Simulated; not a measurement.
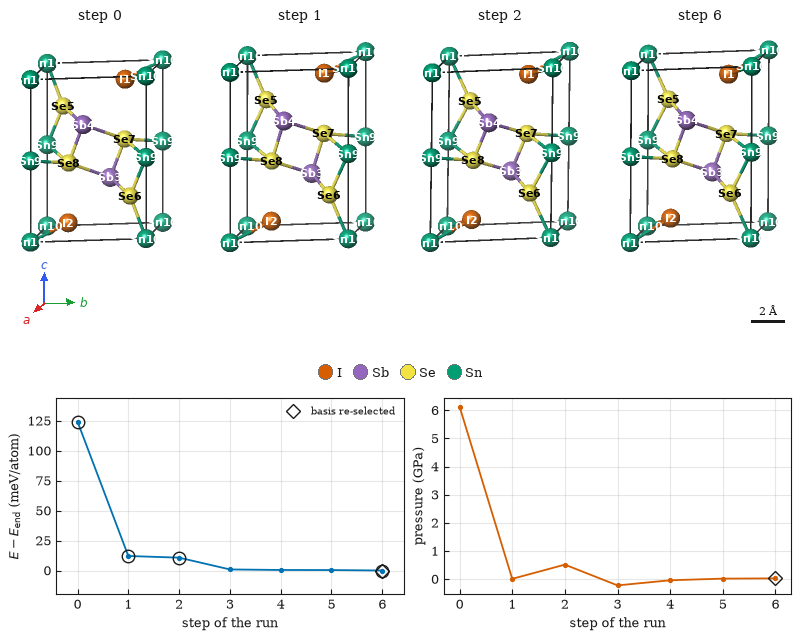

Frames of a relaxation of solid SnSbSe$_{2}$I (a generated structure, set up in C2/m), marked on the history of the run. The picture is a ball-and-stick view of the cell of the calculation, seen slightly off an axis.

The start is a swapped structure.

Method: DFT, PAW plane waves, r2SCAN. (plane-wave cutoff 500 eV; k-point mesh 5 × 5 × 2; occupations fermi dirac; smearing width 0.0889 eV; no spin polarisation; cell and atoms relaxed; force threshold 0.03 eV/Å; at most 80 steps)

> Describe the path.

Over 5 accepted moves (6 points after the start) the energy falls by 124 meV per atom. The largest force component goes from 1.5 to 0.0044 eV/Å. The pressure goes from 6.13 to 0.02 GPa. The SCF was repeated once at an unchanged geometry on a basis and grid sized afresh for the cell, which shifted the energy by 0.4 meV per atom at most. The largest moves relative to the cell, 0.26 Å, are those of I1 and I2. I2 goes along [0 1 2]. Largest moves by element: I 0.26 Å, Se 0.25 Å, Sb 0.15 Å. Sn stays in place. The volume changes by +12.6 %, with a 4.103 → 4.181 Å (+1.9 %), b 7.074 → 7.385 Å (+4.4 %), c 10.273 → 10.860 Å (+5.7 %), α 88.8° → 88.0°, γ 106.9° → 106.4°. Near-neighbour distances that change, for instance: Se5–Sn9 2.703 → 2.976 Å, I1–Sn10 2.885 → 3.123 Å, Se5–Sn10 2.815 → 3.049 Å, Se7–Sn9 2.831 → 3.013 Å. Bond angles that change, for instance: Sn9–Se6–Sn10 137.1° → 128.6°, I1–Sn10–I2 89.4° → 96.0°, Sn10–I1–Sn10 90.6° → 84.0°. The space group stays C2/m (No. 12). Energy changes below include the shifts from bases selected anew. From step 0 to 1: I atoms move most (0.20 Å), volume +10.6 %, energy −112 meV per atom. From step 1 to 2: Sb atoms move most (0.20 Å), volume +0.5 %, energy −1.4 meV per atom. From step 2 to 6: Sb atoms move most (0.11 Å), volume +1.4 %, energy −10.7 meV per atom.

Run time: the run behind this (10 atoms in its input) took 4.6 min (wall time) on 2 threads of Arm Neoverse V2, with a peak memory of 1.5 GiB. Launch command: `dft run input.yaml --threads 2 --pin off --max-ram 3584MiB --backend cpu --events-out ev --progress --plain --runs-dir out`. The host was shared with other jobs. The program was a development build.
